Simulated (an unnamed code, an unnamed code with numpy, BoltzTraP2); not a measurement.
## Li3SeF (invented, antiperovskite type): Seebeck coefficient, 900 K against p-type doping, fitted and tested on a withheld row

System: Li3SeF (invented, antiperovskite type), 1 F, 1 Se and 3 Li in the cell, space group Pm-3m. Cell as run: a = 4.684, b = 4.684, c = 4.684 Å, angles 90.0, 90.0, 90.0°, 5 atoms. From the study “Carriers in Li3SeF (invented, antiperovskite type)”.

Method: DFT PBEsol, scalar-relativistic, plane waves, PAW (unnamed code). Settings shared by all rows: cutoff 420 eV. Semilocal functionals usually give gaps that are too small, and light masses that are too light along with them. Spin–orbit coupling is left out, which can shift and split bands of the heavier elements. The structure was built on a prototype and is not known to exist; its stability against other structures was not tested.

Boltzmann transport in rigid bands with a constant relaxation time, without phonon drag. Mean of the diagonal.

Results; the value marked ? is withheld:

| p-type doping (cm⁻³) | Seebeck coefficient, 900 K (μV/K) |
| --- | --- |
| 1.000e17 | 1108.9 |
| 1.000e18 | 910.5 |
| 3.000e18 | 815.8 |
| 1.000e19 | 712.1 |
| 3.000e19 | 617.4 |
| 1.000e20 | 513.7 |
| 3.000e20 | 419.0 |
| 1.000e21 | ? |

Q: Choose a law, fit it, and give the withheld Seebeck coefficient, 900 K (p-type doping = 1.000e21 cm⁻³).

**Law.** For a non-degenerate semiconductor the Seebeck coefficient moves by (k/e) ln 10 = 198 μV/K for each decade of carriers, a straight line in log10 n. Only rows with |S| over 200 μV/K (a picked bound, near the onset of degeneracy) and past any maximum of |S| are used. In symbols, S = c0 + c1 log10 n, with Seebeck coefficient, 900 K in μV/K.

**Fit.** Least squares on 7 rows: the means are 18.9187 for log10 n and 728.2 for the value; the sums about the means are Sxx = 8.63634 and Sxy = -1713.55. So c1 = Sxy/Sxx = -198.412 and c0 = 728.2 − c1 × 18.9187 = 4481.9.

```
p-type doping (cm⁻³)  log10 n  computed      fit  computed − fit
            1.000e17       17    1108.9  1108.90            0.00
            1.000e18       18     910.5   910.48            0.02
            3.000e18   18.477     815.8   815.84           -0.04
            1.000e19       19     712.1   712.07            0.03
            3.000e19   19.477     617.4   617.43           -0.03
            1.000e20       20     513.7   513.66            0.04
            3.000e20   20.477     419.0   419.02           -0.02
```

The slope is -198 μV/K a decade, 100 % of the non-degenerate 198.

**Prediction.** At p-type doping = 1.000e21 cm⁻³, log10 n = 21, so the law predicts 315.25 μV/K. The computed value is 315.3 μV/K, within one unit of its last digit of the prediction. The row lies beyond the fitted rows, so this is an extrapolation. The miss is of the size of the rounding of the printed values.

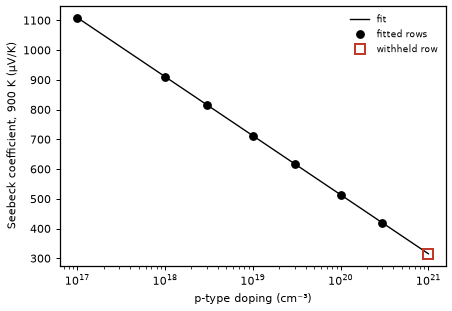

The rows, the fitted law and the withheld row.

Measured cost of this study's runs, whether or not they are used above (unnamed code, PBEsol, Li3SeF, 5 atoms, cutoff 420 eV), all on 4 threads of AMD EPYC 9R45 (Zen 5), shared host:

| run | k-mesh | dense mesh | runs | wall time |
| --- | --- | --- | --- | --- |
| SCF | 4×4×4 | – | 1 | 0.35 s |
| cell relaxation | 6×6×6 | – | 3 | 0.68 to 3.7 s each |
| SCF, dense-mesh levels and bands, from a saved state | 6×6×6 | 10×10×10 | 1 | 0.81 s |
| SCF and states at listed k-points, from a saved state | 6×6×6 | – | 1 | 1.1 s |

[Launcher and loader lines and one remark on files are left out of these logs.]

[Logs are printed without paths, hosts, clocks, repeated set-up lines and the standing remarks that a program may print on its own settings, such as how far it seeks lower states.]

[Hosts, paths, dates, database ids (printed as entryN), source tags and the programs' standing remarks are cut or masked in the printed files.]
